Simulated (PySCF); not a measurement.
```yaml
atoms:
  - { symbol: C, position_ang: [2.2916, 0.4626, 0.6380] }
  - { symbol: C, position_ang: [1.7666, -0.3276, -0.2793] }
  - { symbol: C, position_ang: [0.3255, -0.7150, -0.3052] }
  - { symbol: C, position_ang: [-0.4005, -0.3339, -1.5531] }
  - { symbol: C, position_ang: [0.0378, 0.4977, -2.4820] }
  - { symbol: S, position_ang: [-2.9867, -1.1482, 1.5377] }
  - { symbol: B, position_ang: [-2.7664, 0.2358, 2.5991] }
  - { symbol: S, position_ang: [-1.1449, 0.9169, 2.5874] }
  - { symbol: H, position_ang: [1.6798, 0.8775, 1.4217] }
  - { symbol: H, position_ang: [3.3405, 0.7193, 0.6504] }
  - { symbol: H, position_ang: [2.3822, -0.7489, -1.0688] }
  - { symbol: H, position_ang: [-0.1923, -0.2479, 0.5406] }
  - { symbol: H, position_ang: [0.2322, -1.7981, -0.1666] }
  - { symbol: H, position_ang: [-1.3828, -0.7818, -1.6445] }
  - { symbol: H, position_ang: [0.9998, 0.9804, -2.4083] }
  - { symbol: H, position_ang: [-0.5537, 0.7459, -3.3496] }
  - { symbol: H, position_ang: [-3.6358, 0.6774, 3.2723] }
```

Geometry: GFN2-xTB; at this geometry the atoms fall into two loosely joined parts.

The calculation used UKS B3LYP, pcH-1 on B C H S, non-relativistic, mean-field spin-orbit, GIAO (PySCF 2.14.0, density-fitted response routines).

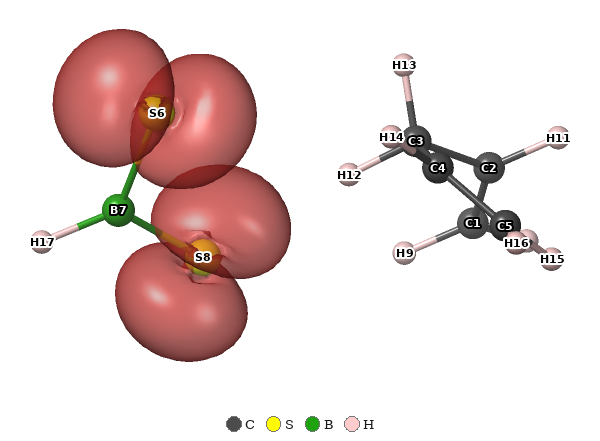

C$_{5}$H$_{9}$BS$_{2}$ (charge −1, doublet). Isosurface of the spin density (α minus β) at +0.02 e/Å³ (red), seen from one side.

> Describe the spin distribution.

The unpaired spin (1 electron) lies mostly on S6 (about 0.5) and S8 (about 0.5), in electrons by Hirshfeld's partition.

Cost: the PySCF run behind this (17 atoms in its input) took 4 min (wall time) on one thread of AMD EPYC, with a peak memory of 1.1 GiB. The host was shared with other jobs.
